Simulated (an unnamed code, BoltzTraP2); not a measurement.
## Strain and the band edges of Ba2SeS (invented, CuAu-ordered zincblende type)

Aim: how do the band edges of Ba2SeS (invented, CuAu-ordered zincblende type) move and split under small strains? The cell was relaxed beforehand at this level; its volume lies 10.6 % under that of the starting entry.

Program: the unnamed code. Level of theory: DFT PBE, scalar-relativistic, plane waves, PAW. Results are calculated unless marked as measured.

### Step 1. Starting point

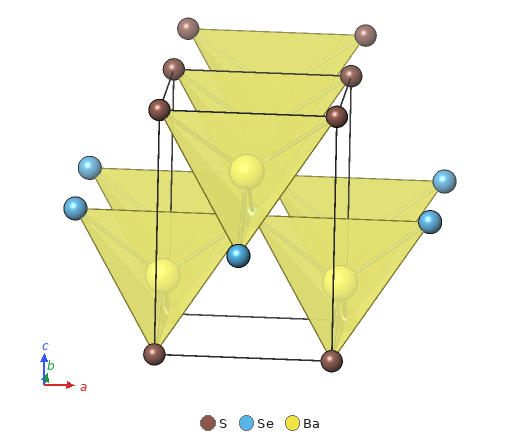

Start, viewed slightly off an axis; sulfur brown, selenium blue, barium yellow. 1×2×1 cells are drawn. Some periodic images of atoms are drawn too.

### Step 2. Tighter thresholds

The runs that follow take small differences, which need a base closer to rest than an ordinary relaxation gives.

input.yaml reads:

```yaml
crystal:
  lattice:
    - [5.0759515269, 0.0, 0.0]
    - [0.0, 5.0759515269, 0.0]
    - [0.0, 0.0, 7.1643494294]
  atoms:
    - { symbol: S, position: [0.0, 0.0, 0.0] }
    - { symbol: Se, position: [0.5, 0.5, 0.5] }
    - { symbol: Ba, position: [0.0, 0.5, 0.2380782305] }
    - { symbol: Ba, position: [0.5, 0.0, 0.7619217695] }
kpoints:
  mp_grid: { grid: [6, 6, 4] }
hamiltonian:
  xc: pbe
scf:
  occupations: { method: fixed }
output:
  forces: true
  stress: true
  eigenvalues: true
relax:
  adjacent_minimum: "off"
  f_tol: 0.001
  max_steps: 60
  cell: { stress_tol: 0.01 }
```

Launch:

```sh
> dft run input.yaml --threads 2 --pin off --max-ram 5120MiB --backend cpu --events-out ev --progress --plain --runs-dir out
```

Numbers of over 12 decimals in the logs are rounded to 6 here.

What it wrote:

```text
Engine: dft, x86_64-unknown-linux-gnu
Pseudopotentials: kind: paw
Pseudopotential: S, paw, valence charge 6, recommended cutoff 420 eV (normal), S.paw
Pseudopotential: Se, paw, valence charge 16, recommended cutoff 420 eV (normal), Se.paw
Pseudopotential: Ba, paw, valence charge 10, recommended cutoff 420 eV (normal), Ba.paw
Functional definition: PBE
  parameter kappa = 0.804
[...]
F+E_penalty+E_count = -18277.68453064 eV   max|allowed force component| = 5.363e-4 eV/Å   (the final SCF, on the basis selected at the relaxed cell)
  cell:  # Å, volume = 184.6717 Å³
    - [5.076451, 0.0, 0]
    - [0.0, 5.076451, 0.0]
    - [0, 0.0, 7.166051]
  atoms:
    - { symbol: S, position: [0, 0.0, 0] }
    - { symbol: Se, position: [0.500000, 0.500000, 0.500000] }
    - { symbol: Ba, position: [0, 0.500000, 0.238105] }
    - { symbol: Ba, position: [0.500000, 0.0, 0.761895] }
[key lines of the parts left out:]
SCF converged after 5 iterations
Free energy (F): -18277.684531 eV
Fermi energy:    3.296705 eV
P = ⅓ Tr σ = -0.0009 GPa (-0.009 kbar)
```

Elapsed: 19 s, on 2 threads of Intel Xeon Platinum 8375C at 2.90GHz (Ice Lake), shared host; peak memory 0.54 GiB.

Little changed from the start: no atom moved by 0.005 Å and no cell edge by 0.1 %.

This step gave:

| Item | Value |
| --- | --- |
| free energy | -18277.6845 eV |
| pressure | -9.49e-4 GPa |
| energy per atom | -4569.4211 eV |
| volume per atom | 46.17 Å³ |
| VBM k | -0.5, -0.5, -0.5 |
| CBM k | 0, 0, 0 |
| gap on the ground-state mesh | 2.556 eV |
| direct gap on the ground-state mesh | 2.570 eV |

### Step 3. Curvature at the band edges

Central differences along 13 directions give the curvature at each extremum. Two step lengths are used, which the caption names.

input.yaml reads:

```yaml
crystal:
  lattice:
    - [5.0764506857, 0.0, 0.0]
    - [0.0, 5.0764506857, 0.0]
    - [0.0, 0.0, 7.1660513014]
  atoms:
    - { symbol: S, position: [0.0, 0.0, 0.0] }
    - { symbol: Se, position: [0.5, 0.5, 0.5] }
    - { symbol: Ba, position: [0.0, 0.5, 0.2381051615] }
    - { symbol: Ba, position: [0.5, 0.0, 0.7618948385] }
kpoints:
  mp_grid: { grid: [6, 6, 4] }
hamiltonian:
  xc: pbe
scf:
  occupations: { method: gaussian, width: 0.01 }
  n_extra_bands: 10
output:
  eigenvalues: true
  eigenstates:
    kpoints:
      - [0.0, 0.0, 0.0]
      - [0.006463538, 0.0, 0.0]
      - [0.0, 0.006463538, 0.0]
      - [0.0, 0.0, 0.0091241]
      - [0.004570411, 0.004570411, 0.0]
      - [0.004570411, -0.004570411, 0.0]
      - [0.004570411, 0.0, 0.006451713]
      - [0.004570411, 0.0, -0.006451713]
      [... 257 more points cut here ...]
checkpoint:
  read: start.run
  write: ck
  compress: false
  write_wavefunctions: false
  write_every: 100000
```

What it wrote:

```text
Warning: checkpoint.read: basis.xc_grid differs: saved 2, current 1 (points along each axis for each point of the dense box; where the key is left out runs that use forces, runs that use the stress, dielectric runs by a finite field, finite-displacement phonons, runs of phonons.displacement_patterns under a GGA or a meta-GGA, phonons by method: dfpt, dielectric runs by the response, runs on support functions, runs on [...]
[...]
--- Band table (eV; the first three rows and the last of 30) ---
  k-point 0: bands = [... 17 lower, 2.6125, 2.6426, 3.2828, 3.2828, 5.8530, 6.6425, 7.7028, 8.1461, ... 6 higher]
  k-point 1: bands = [... 17 lower, 2.6820, 2.6820, 3.1847, 3.1847, 6.3020, 6.6735, 7.7552, 8.0209, ... 6 higher]
  k-point 2: bands = [... 17 lower, 2.7956, 2.7956, 3.0434, 3.0434, 6.8899, 7.0404, 7.4415, 7.5840, ... 6 higher]
  k-point 29: bands = [... 17 lower, 2.8187, 2.8187, 3.2261, 3.2967, 6.5174, 6.6675, 7.4518, 7.4518, ... 6 higher]
[key lines of the parts left out:]
SCF converged after 3 iterations
Free energy (F): -18277.684669 eV
Fermi energy:    4.574863 eV
```

Run time: 42 s. Hardware: 2 threads; peak memory 0.98 GiB.

Numbers from this step:

```
free energy                     : -18277.6847 eV
energy per atom                 : -4569.4212 eV
gap                             : 2.556 eV
least direct gap at the extrema : 2.570 eV
```

Principal masses from central differences at 0.008 and 0.03 1/Å; none where several bands meet, where no mass tensor could be fitted or where the gap at the point is too small for a parabola. Band extrema:

```tsv
band	point	k1	k2	k3	valleys in the zone	degeneracy	E - E_VBM (eV)	direct gap there (eV)	m1 (m_e)	m2 (m_e)	m3 (m_e)	DOS mass of one valley (m_e)	conductivity mass (m_e)	non-parabolicity (1/eV)
conduction	Γ	0	0	0	1	1	2.556	2.57	0.373	0.389	0.389	0.384	0.384	-
conduction	A	-0.5	-0.5	-0.5	1	1	3.221	3.221	1.23	1.23	9.6	2.45	1.74	-
conduction	Γ-M 0.79	0.3944	0.3944	0	4	1	3.241	3.277	1.68	4.79	8.02	4.01	3.23	-
valence	A	-0.5	-0.5	-0.5	1	1	0	3.221	1.38	1.38	26.2	3.69	2.02	-
valence	Γ	0	0	0	1	2	-0.014	2.57	-	-	-	-	-	-
```

The refined gap is 2.556 eV, within a few meV of the value on the ground-state mesh. Spin–orbit coupling is left out, and with these heavy atoms it can move the edges and change the masses.

### Step 4. Strained cell: uniform, +0.5 %

Uniform scaling of the cell gives the volume potentials and the stiffness against it.

The cell differs from the one that the last finished run ended in (a 5.076 → 5.102 Å, b 5.076 → 5.102 Å, c 7.166 → 7.202 Å).

input.yaml reads:

```yaml
crystal:
  lattice:
    - [5.1018329391, 0.0, 0.0]
    - [0.0, 5.1018329391, 0.0]
    - [0.0, 0.0, 7.201881558]
  atoms:
    - { symbol: S, position: [0.0, 0.0, 0.0] }
    - { symbol: Se, position: [0.5, 0.5, 0.5] }
    - { symbol: Ba, position: [0.0, 0.5, 0.2381051615] }
    - { symbol: Ba, position: [0.5, 0.0, 0.7618948385] }
kpoints:
  mp_grid: { grid: [4, 4, 4] }
hamiltonian:
  xc: pbe
scf:
  occupations: { method: gaussian, width: 0.01 }
  n_extra_bands: 7
output:
  forces: true
  stress: true
  eigenvalues: true
  eigenstates:
    kpoints:
      - [0.0, 0.0, 0.0]
      - [0.5, 0.5, 0.5]
      - [-0.394419372, -0.394419372, 0.0]
      - [-0.394419372, 0.394419372, 0.0]
      - [0.5, 0.5, 0.5]
  write_potential: true
  volumetric_format: npy
relax:
  adjacent_minimum: "off"
  f_tol: 0.002
  max_steps: 30
```

What it wrote:

```text
[...]
k-point 17: bands = [... 17 lower, 2.7220, 2.7220, 3.1168, 3.1856, 6.4035, 6.5561, 7.3297, 7.3297, ... 3 higher]
--- Relaxed structure (3 steps of the walk, 3 accepted, 0 SCFs on fresh bases) ---
  F+E_penalty+E_count = -18277.68127464 eV   max|allowed force component| = 1.402e-5 eV/Å
  atoms:
    - { symbol: S, position: [0, 0.0, 0.0] }
    - { symbol: Se, position: [0.5, 0.5, 0.5] }
    - { symbol: Ba, position: [0, 0.5, 0.238162] }
    - { symbol: Ba, position: [0.5, 0.0, 0.761838] }
[key lines of the parts left out:]
SCF converged after 4 iterations
Free energy (F): -18277.681275 eV
Fermi energy:    4.454300 eV
P = ⅓ Tr σ = -0.3727 GPa (-3.727 kbar)
```

Wall time 12 s (2 threads); peak memory 0.52 GiB; 24 s of CPU time.

No atom moved by 0.005 Å in the relaxation.

A gap read on the k-mesh alone can miss the band edges.

From the run's Fermi level; bands 1 to 21 are filled. Levels at the listed points:

```tsv
k1	k2	k3	band 19 (eV)	band 20 (eV)	band 21 (eV)	band 22 (eV)	band 23 (eV)	band 24 (eV)
0	0	0	-1.898	-1.282	-1.282	1.269	2.072	3.118
0.5	0.5	0.5	-1.732	-1.337	-1.269	1.949	2.102	2.875
-0.3944	-0.3944	0	-1.379	-1.355	-1.304	1.969	2.132	3.031
-0.3944	0.3944	0	-1.379	-1.355	-1.304	1.969	2.132	3.031
0.5	0.5	0.5	-1.732	-1.337	-1.269	1.949	2.102	2.875
```

The pressure is -0.37 GPa.

### Step 5. Strained cell: uniform, -0.5 %

The same strain reversed: the difference of the two runs gives the linear term.

The cell differs from the one that the last finished run ended in (a 5.102 → 5.051 Å, b 5.102 → 5.051 Å, c 7.202 → 7.130 Å).

input.yaml: that of step 4 with these lines changed.

```diff
@@ -2,5 +2,5 @@
   lattice:
-    - [5.1018329391, 0.0, 0.0]
-    - [0.0, 5.1018329391, 0.0]
-    - [0.0, 0.0, 7.201881558]
+    - [5.0510684323, 0.0, 0.0]
+    - [0.0, 5.0510684323, 0.0]
+    - [0.0, 0.0, 7.1302210449]
   atoms:
```

What it wrote:

```text
[...]
Crystal: 4 atoms, lattice volume = 181.915 Å³
Basis set: ecut = 420 eV, 3579 PW (Γ), exchange–correlation on 72×72×96 points (8 copies of the dense FFT grid, shifted against one another)
Bands: 28, of which v1, the nominal top of the filled ones, is band 21 counted from 1 (20 counted from 0)
Symmetry: 8 space group operations
[...]
k-point 17: bands = [... 17 lower, 2.9180, 2.9180, 3.3380, 3.4106, 6.6330, 6.7797, 7.5761, 7.5761, ... 3 higher]
--- Relaxed structure (3 steps of the walk, 3 accepted, 0 SCFs on fresh bases) ---
  F+E_penalty+E_count = -18277.68124274 eV   max|allowed force component| = 9.626e-5 eV/Å
  atoms:
    - { symbol: S, position: [0, 0.0, 0.0] }
    - { symbol: Se, position: [0.5, 0.5, 0.500000] }
    - { symbol: Ba, position: [0, 0.5, 0.238048] }
    - { symbol: Ba, position: [0.5, 0.0, 0.761952] }
[key lines of the parts left out:]
SCF converged after 4 iterations
Free energy (F): -18277.681243 eV
Fermi energy:    4.697714 eV
P = ⅓ Tr σ = 0.3940 GPa (3.940 kbar)
```

Run time: 11 s. Hardware: 2 threads; peak memory 0.51 GiB.

Hardly anything moved in the relaxation; the energy changed by under 0.2 meV an atom.

From the run's Fermi level; bands 1 to 21 are filled. Levels at the listed points:

```tsv
k1	k2	k3	band 19 (eV)	band 20 (eV)	band 21 (eV)	band 22 (eV)	band 23 (eV)	band 24 (eV)
0	0	0	-1.967	-1.302	-1.302	1.287	2.062	3.138
0.5	0.5	0.5	-1.78	-1.36	-1.287	1.935	2.082	2.878
-0.3944	-0.3944	0	-1.407	-1.379	-1.325	1.956	2.113	3.044
-0.3944	0.3944	0	-1.407	-1.379	-1.325	1.956	2.113	3.044
0.5	0.5	0.5	-1.78	-1.36	-1.287	1.935	2.082	2.878
```

The pressure is 0.39 GPa.

### Step 6. Strained cell: along x, +0.5 %

A stretch along x gives the potentials and stresses for that axis.

The cell differs from the one that the last finished run ended in (a 5.051 → 5.102 Å, b 5.051 → 5.076 Å, c 7.130 → 7.166 Å).

input.yaml: that of step 5 with these lines changed.

```diff
@@ -2,5 +2,5 @@
   lattice:
-    - [5.0510684323, 0.0, 0.0]
-    - [0.0, 5.0510684323, 0.0]
-    - [0.0, 0.0, 7.1302210449]
+    - [5.1018329391, 0.0, 0.0]
+    - [0.0, 5.0764506857, 0.0]
+    - [0.0, 0.0, 7.1660513014]
   atoms:
```

What it wrote:

```text
[...]
Crystal: 4 atoms, lattice volume = 185.595 Å³
Basis set: ecut = 420 eV, 3603 PW (Γ), exchange–correlation on 72×72×96 points (8 copies of the dense FFT grid, shifted against one another)
Bands: 28, of which v1, the nominal top of the filled ones, is band 21 counted from 1 (20 counted from 0)
Symmetry: 4 space group operations
[...]
--- Relaxed structure (3 steps of the walk, 3 accepted, 0 SCFs on fresh bases) ---
  F+E_penalty+E_count = -18277.68407436 eV   max|allowed force component| = 1.272e-3 eV/Å
  atoms:
    - { symbol: S, position: [0.0, 0.0, -0.000459974] }
    - { symbol: Se, position: [0.500000, 0.500000, 0.499493] }
    - { symbol: Ba, position: [0.0, 0.500000, 0.238547] }
    - { symbol: Ba, position: [0.500000, 0.0, 0.762420] }
[key lines of the parts left out:]
SCF converged after 2 iterations
Free energy (F): -18277.684074 eV
Fermi energy:    4.535250 eV
P = ⅓ Tr σ = -0.1289 GPa (-1.289 kbar)
```

It took 15 s on 2 threads; peak memory 0.54 GiB; 29 s of CPU time.

Hardly anything moved in the relaxation; the energy changed by under 0.2 meV an atom.

From the run's Fermi level; bands 1 to 21 are filled. Levels at the listed points:

```tsv
k1	k2	k3	band 19 (eV)	band 20 (eV)	band 21 (eV)	band 22 (eV)	band 23 (eV)	band 24 (eV)
0	0	0	-1.921	-1.294	-1.288	1.274	2.072	3.127
0.5	0.5	0.5	-1.748	-1.344	-1.274	1.942	2.094	2.871
-0.3944	-0.3944	0	-1.387	-1.365	-1.312	1.962	2.124	3.034
-0.3944	0.3944	0	-1.387	-1.365	-1.312	1.962	2.124	3.034
0.5	0.5	0.5	-1.748	-1.344	-1.274	1.942	2.094	2.871
```

### Step 7. Strained cell: along x, -0.5 %

The opposite sign, so that central differences cancel the even orders.

The cell differs from the one that the last finished run ended in (a 5.102 → 5.051 Å).

input.yaml: that of step 6 with these lines changed.

```diff
@@ -2,3 +2,3 @@
   lattice:
-    - [5.1018329391, 0.0, 0.0]
+    - [5.0510684323, 0.0, 0.0]
     - [0.0, 5.0764506857, 0.0]
```

What it wrote:

```text
[...]
Crystal: 4 atoms, lattice volume = 183.748 Å³
Basis set: ecut = 420 eV, 3579 PW (Γ), exchange–correlation on 72×72×96 points (8 copies of the dense FFT grid, shifted against one another)
Bands: 28, of which v1, the nominal top of the filled ones, is band 21 counted from 1 (20 counted from 0)
Symmetry: 4 space group operations
[...]
k-point 26: bands = [... 17 lower, 2.8507, 2.8535, 3.2608, 3.3324, 6.5575, 6.7052, 7.4918, 7.4981, ... 3 higher]
--- Relaxed structure (3 steps of the walk, 3 accepted, 0 SCFs on fresh bases) ---
  F+E_penalty+E_count = -18277.68411319 eV   max|allowed force component| = 1.366e-3 eV/Å
  atoms:
    - { symbol: S, position: [0.0, 0.0, 0.000486641] }
    - { symbol: Se, position: [0.5, 0.5, 0.500531] }
    - { symbol: Ba, position: [0.0, 0.5, 0.237643] }
    - { symbol: Ba, position: [0.5, 0.0, 0.761339] }
[key lines of the parts left out:]
SCF converged after 2 iterations
Free energy (F): -18277.684113 eV
Fermi energy:    4.614489 eV
P = ⅓ Tr σ = 0.1271 GPa (1.271 kbar)
```

The job ended after 15 s (2 threads; peak memory 0.55 GiB).

Hardly anything moved in the relaxation; the energy changed by under 0.2 meV an atom.

From the run's Fermi level; bands 1 to 21 are filled. Levels at the listed points:

```tsv
k1	k2	k3	band 19 (eV)	band 20 (eV)	band 21 (eV)	band 22 (eV)	band 23 (eV)	band 24 (eV)
0	0	0	-1.944	-1.296	-1.29	1.282	2.062	3.13
0.5	0.5	0.5	-1.761	-1.354	-1.282	1.943	2.091	2.877
-0.3944	-0.3944	0	-1.399	-1.369	-1.316	1.964	2.122	3.042
-0.3944	0.3944	0	-1.399	-1.369	-1.316	1.964	2.122	3.042
0.5	0.5	0.5	-1.761	-1.354	-1.282	1.943	2.091	2.877
```

[end of part 1 of 2]

[Launcher and loader lines and one remark on files are left out of these logs.]

[Logs are printed without paths, hosts, clocks, repeated set-up lines and the standing remarks that a program may print on its own settings, such as how far it seeks lower states.]

[Hosts, paths, dates, database ids (printed as entryN), source tags and the programs' standing remarks are cut or masked in the printed files.]
